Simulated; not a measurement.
# Band structure of WTeS

Two layers of WTeS; a = 3.325 Å in the plane. These bands were calculated with the PBE functional (a plane-wave cutoff of 420 eV and 6 × 6 × 1 k-points). Dots are the computed points. Zero is the top of the valence band.

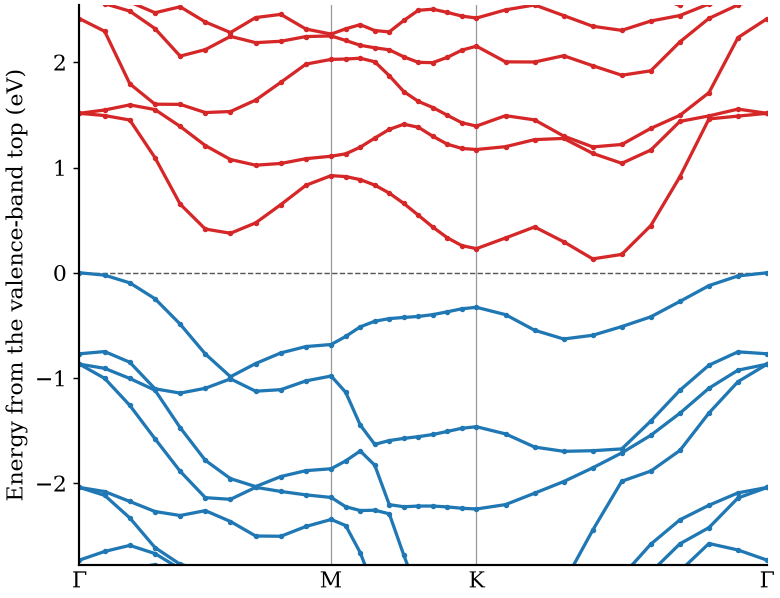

On the lines shown, the highest filled state is at Γ, the lowest empty one between K and Γ (about 40 % of the way from K). That makes an indirect gap of 0.13 eV. Vertical transitions start at 0.56 eV, at K. Spin–orbit coupling is left out.

| point | highest filled (eV) | lowest empty (eV) | difference (eV) |
| --- | --- | --- | --- |
| Γ | 0.00 | 1.51 | 1.51 |
| M | −0.68 | 0.92 | 1.60 |
| K | −0.33 | 0.23 | 0.56 |

Measured cost: 14 s on 4 threads of Arm Neoverse V1, shared host (SCF and bands, PBE, TeWS, 6 atoms, k-mesh 6×6×1, cutoff 420 eV).
